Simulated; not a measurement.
**Single-point calculation of CH8OSi2**

The run: single-point calculation of CH8OSi2, multiplicity 2, SMILES OC([SiH3])[SiH3]. Method and program: UKS SPW92/def2-TZVPD.

The geometry comes from this level: PBE0-D4/def2-TZVP.

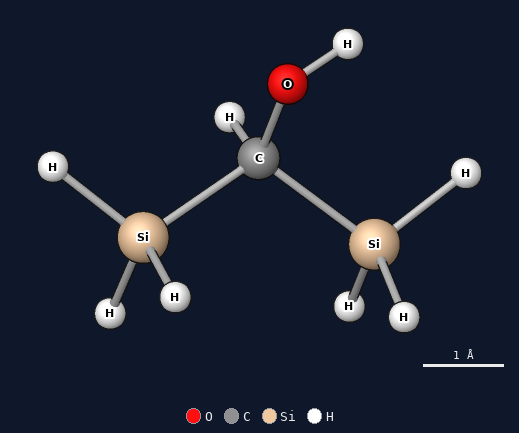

The structure (ball-and-stick view, seen at a tilt). Bond lengths as drawn: C–H 1.10 Å, C–O 1.43 Å, C–Si 1.89 Å, H–O 0.96 Å and H–Si 1.48 to 1.49 Å.

## Input
```yaml
crystal:
  periodic: [false, false, false]
  atoms:
    - {symbol: O, position_ang: [0.213530, 1.747095, 0.281655]}
    - {symbol: C, position_ang: [-0.383073, 0.469366, 0.033061]}
    - {symbol: Si, position_ang: [-0.159531, -0.564525, 1.597135]}
    - {symbol: Si, position_ang: [0.366289, -0.352802, -1.495724]}
    - {symbol: H, position_ang: [0.137056, 2.285791, -0.511385]}
    - {symbol: H, position_ang: [-1.470047, 0.561104, -0.126366]}
    - {symbol: H, position_ang: [1.284924, -0.761926, 1.879448]}
    - {symbol: H, position_ang: [-0.799584, -1.888303, 1.366464]}
    - {symbol: H, position_ang: [-0.806195, 0.099807, 2.757885]}
    - {symbol: H, position_ang: [0.339680, 0.643804, -2.605587]}
    - {symbol: H, position_ang: [-0.423515, -1.548601, -1.893689]}
    - {symbol: H, position_ang: [1.777466, -0.746011, -1.248895]}
basis:
  gaussian: {orbitals: def2-TZVPD, final_grid: {core_spheres: 5, valence_spheres: 4, degree: 11}, nuclear_model: gaussian}
magnetization: {spin_polarized: true, initial_magnetization: 1}
hamiltonian: {xc: {name: SPW92}}
scf: {lower_state_search: full}
output: {forces: true}
```

Machine: 4 threads of Intel Xeon, 15 GiB of memory available, shared host.

Command:
```bash
dft run in.yaml --threads 4 --pin off --events-out ev --progress --plain --max-ram 10444MiB
```

## What the program printed
```
Error: a molecule whose nuclei and cores have a total charge of 50 cannot have a net charge of 0 together with 1 unpaired electrons
```

## What the run reported

| quantity | value |
| --- | --- |
| outcome | refused by the program |

## What went wrong

A setting was made wrong on purpose: the charge and multiplicity don't fit the number of electrons. The program refused the input: “a molecule whose nuclei and cores have a total charge of 50 cannot have a net charge of 0 together with 1 unpaired electrons”

The run behind this (12 atoms in its input) lasted 0.05 s of wall time on 4 threads of Intel Xeon Platinum 8488C. The machine was shared, and the program was a development build.
